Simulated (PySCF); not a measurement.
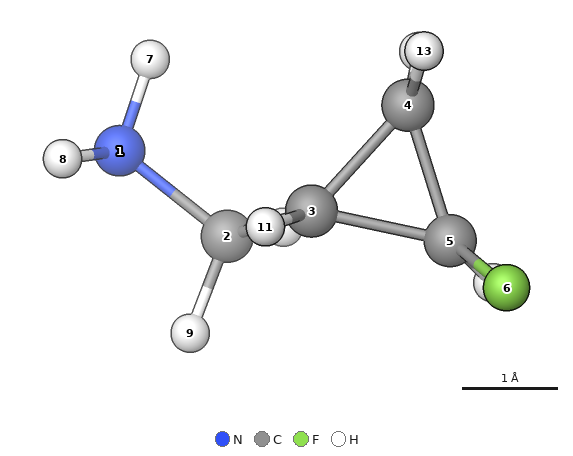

Figure 1. The structure as given in the input (ball-and-stick view, seen at a tilt; atoms are numbered from 1 in the order of the input). Bond lengths as drawn: C–C 1.49 to 1.52 Å, C–F 1.36 Å, C–H 1.08 to 1.09 Å, C–N 1.45 Å and H–N 1.01 Å.

Spin–spin coupling calculation, with input and output: C4H8FN

The run: spin–spin coupling calculation of C4H8FN. Method and program: PBE0/MINI indirect spin-spin coupling, non-relativistic, IEF-PCM cyclohexane (PySCF 2.14.0).

The geometry comes from this level: GFN2-xTB. It belongs to a series of runs on one base structure; here: solvent cyclohexane; PBE0/MINI; aux def2-universal-jkfit; damp 0.3. Figures and captions count atoms from 1; the log counts them from 0 in places.

## Input file
```
{"job": {"kind": "j", "xc": "PBE0", "basis": "MINI", "solvent": "cyclohexane", "scf": {"aux": "def2-universal-jkfit", "damp": 0.3}}, "charge": 0, "multiplicity": 1}
N      1.962941     0.130092     0.949825
C      0.925792    -0.710145     0.379091
C     -0.031557     0.022609    -0.545388
C     -1.154312     0.846905     0.031665
C     -1.447606    -0.431044    -0.683442
F     -2.030734    -0.358087    -1.915226
H      1.545112     0.897758     1.465630
H      2.536182     0.530877     0.214922
H      1.418210    -1.519413    -0.167799
H      0.365430    -1.151221     1.208216
H      0.429519     0.411303    -1.446396
H     -1.289336     0.862691     1.102749
H     -1.418059     1.768188    -0.464211
H     -1.812260    -1.300986    -0.151801
```

The first line tells a small driver script what to run in PySCF; the rest is the geometry in Å.

Machine: 1 CPU thread, shared host.

Command:
```bash
OMP_NUM_THREADS=1 python <driver script> task.json out
```

## The program's output
```
damping 0.30 in the first 6 cycles
final grid: 110408 points
cycle   1  E = -308.9939334375  dE =  1.121e+00  |g| = 4.168e-01  |ddm| = 5.407e+00
cycle   2  E = -309.0496803281  dE = -5.575e-02  |g| = 1.521e-01  |ddm| = 9.053e-01
cycle   3  E = -309.0560181063  dE = -6.338e-03  |g| = 5.596e-02  |ddm| = 3.344e-01
cycle   4  E = -309.0569173799  dE = -8.993e-04  |g| = 2.130e-02  |ddm| = 1.214e-01
cycle   5  E = -309.0570416617  dE = -1.243e-04  |g| = 7.998e-03  |ddm| = 4.737e-02
cycle   6  E = -309.0570439173  dE = -2.256e-06  |g| = 7.737e-03  |ddm| = 2.482e-02
cycle   7  E = -309.0570445465  dE = -6.292e-07  |g| = 7.617e-03  |ddm| = 2.452e-02
cycle   8  E = -309.0570625823  dE = -1.804e-05  |g| = 1.979e-04  |ddm| = 1.214e-02
cycle   9  E = -309.0570625948  dE = -1.256e-08  |g| = 1.319e-05  |ddm| = 3.492e-04
cycle  10  E = -309.0570625949  dE = -8.004e-11  |g| = 1.964e-06  |ddm| = 4.079e-05
converged SCF energy = -309.0570625949

Indirect spin-spin couplings (Hz)
  i      j    bonds     total        FC       PSO       DSO        SD
  0 N    1 C    1     -1.560    -1.917     0.867    -0.087    -0.423
  0 N    2 C    2      0.421     0.206     0.239    -0.007    -0.018
  0 N    3 C    3     -0.031    -0.084     0.042     0.005     0.006
  0 N    4 C    3      0.421     0.323     0.054     0.022     0.022
  0 N    5 F    4      0.797     0.390     0.685     0.091    -0.368
  0 N    6 H    1    -27.855   -26.716    -0.761    -0.438     0.060
  0 N    7 H    1    -27.959   -26.807    -0.778    -0.432     0.058
  0 N    8 H    2     -0.488    -0.524    -0.048     0.058     0.026
  0 N    9 H    2     -0.699    -0.709    -0.064     0.049     0.026
  0 N   10 H    3      0.007    -0.191     0.160     0.023     0.015
  1 C    2 C    1     22.117    22.952    -1.107     0.272         -
  1 C    3 C    2     -1.344    -1.220    -0.127     0.004         -
  1 C    4 C    2     -0.700    -0.644    -0.086     0.030         -
  1 C    5 F    3     -3.694    -3.454    -0.302    -0.209     0.271
  1 C    6 H    2     -3.004    -2.466    -0.251    -0.286         -
  1 C    7 H    2     -2.922    -2.375    -0.242    -0.305         -
  1 C    8 H    1     78.023    76.816     0.081     1.126         -
  1 C    9 H    1     77.704    76.494     0.037     1.173         -
  1 C   10 H    2     -2.482    -2.332    -0.086    -0.064         -
  1 C   11 H    3      2.086     2.051    -0.060     0.095         -
  1 C   12 H    3      1.209     1.537     0.024    -0.352         -
  1 C   13 H    3      1.305     1.211    -0.021     0.114         -
  2 C    3 C    1     11.272    11.151    -0.126     0.247         -
  2 C    4 C    1     10.665    11.360    -0.994     0.299         -
  2 C    5 F    2      6.899     6.904     1.063    -0.024    -1.043
  2 C    6 H    3      0.042    -0.026    -0.030     0.098         -
  2 C    7 H    3      0.007    -0.103     0.023     0.088         -
  2 C    8 H    2     -1.922    -1.961    -0.004     0.043         -
  2 C    9 H    2     -3.218    -3.223    -0.035     0.040         -
  2 C   10 H    1     88.439    87.038     0.040     1.361         -
  2 C   11 H    2     -2.377    -2.335     0.128    -0.170         -
  2 C   12 H    2     -2.375    -2.308     0.096    -0.163         -
  2 C   13 H    2     -0.686    -0.470    -0.046    -0.169         -
  3 C    4 C    1     10.905    11.407    -0.772     0.269         -
  3 C    5 F    2      9.262     7.984     2.321    -0.088    -0.955
  3 C    6 H    4      0.175    -0.017    -0.041     0.233         -
  3 C    7 H    4     -0.214    -0.061    -0.001    -0.152         -
  3 C    8 H    3      3.656     4.052     0.010    -0.407         -
  3 C    9 H    3      0.868     0.778     0.011     0.079         -
  3 C   10 H    2     -2.097    -2.009     0.078    -0.166         -
  3 C   11 H    1     85.369    84.251     0.003     1.114         -
  3 C   12 H    1     86.886    85.755     0.024     1.107         -
  3 C   13 H    2     -0.879    -0.584    -0.052    -0.243         -
  4 C    5 F    1   -331.931  -325.490   -12.712     1.191     5.079
  4 C    6 H    4     -0.460    -0.332     0.023    -0.151         -
  4 C    7 H    4     -0.462    -0.234     0.016    -0.245         -
  4 C    8 H    3     -0.017     0.022     0.003    -0.042         -
  4 C    9 H    3      0.828     0.561     0.044     0.223         -
  4 C   10 H    2     -2.963    -2.855    -0.042    -0.066         -
  4 C   11 H    2     -2.092    -2.009     0.021    -0.104         -
  4 C   12 H    2     -3.026    -2.899     0.008    -0.136         -
  4 C   13 H    1     98.776    97.457    -0.160     1.479         -
  5 F    6 H    5      0.226    -0.103     1.294    -0.824    -0.141
  5 F    8 H    4      1.363     0.069     1.882    -0.556    -0.032
  5 F    9 H    4      1.771     0.339     2.255    -0.898     0.076
  5 F   10 H    3     -0.091    -2.450     3.127     0.240    -1.008
  5 F   11 H    3     -0.878    -2.506     3.474    -1.681    -0.165
  5 F   12 H    3     -0.342    -2.797     3.374     0.055    -0.974
  5 F   13 H    2     29.085    17.368    15.106    -0.675    -2.714
  6 H    7 H    2     -7.364    -5.302     1.484    -3.545         -
  6 H    8 H    3      4.906     7.727     0.596    -3.416         -
  6 H    9 H    3      0.453     0.804     0.104    -0.454         -
  6 H   10 H    4     -0.621    -0.064     0.076    -0.633         -
  6 H   11 H    5      1.171    -0.045    -0.314     1.530         -
  6 H   13 H    5     -0.485     0.049     0.169    -0.703         -
  7 H    8 H    3      0.558     0.926     0.124    -0.491         -
  7 H    9 H    3      4.905     7.710     0.582    -3.388         -
  7 H   10 H    4      0.890     0.011    -0.282     1.161         -
  7 H   11 H    5     -0.809    -0.007     0.132    -0.934         -
  7 H   12 H    5     -0.444     0.010     0.070    -0.523         -
  7 H   13 H    5     -0.947     0.007     0.263    -1.217         -
  8 H    9 H    2     -9.504    -8.505     0.496    -1.494         -
  8 H   10 H    3      1.284     1.344     0.024    -0.084         -
  8 H   11 H    4     -1.575    -0.416     0.309    -1.468         -
  8 H   12 H    4     -0.886     0.418     0.382    -1.685         -
  9 H   10 H    3      4.243     6.205     0.516    -2.478         -
  9 H   11 H    4      0.799    -0.225    -0.336     1.359         -
  9 H   12 H    4     -1.371    -0.202     0.332    -1.500         -
  9 H   13 H    4      1.032    -0.212    -0.351     1.595         -
 10 H   11 H    3      1.726     3.650     0.516    -2.439         -
 10 H   12 H    3      4.078     4.077    -0.108     0.109         -
 10 H   13 H    3      0.051     2.006     0.482    -2.437         -
 11 H   12 H    2     -7.998    -6.348     0.647    -2.298         -
 11 H   13 H    3      2.277     2.443    -0.073    -0.092         -
 12 H   13 H    3      0.122     2.125     0.478    -2.481         -
```

## Key numbers

| quantity | value |
| --- | --- |
| outcome | converged |
| total energy | −309.057063 hartree |
| HOMO | −7.36 eV |
| LUMO | 2.72 eV |
| dipole moment | 1.20 D |
| wall time | 2.1 s |
| peak memory | 0.67 GiB |

## Remarks

Settings chosen away from the usual ones: solvent cyclohexane; PBE0/MINI; aux def2-universal-jkfit; damp 0.3.

Hardware: one thread of AMD EPYC 9R45. The machine was shared with other jobs.
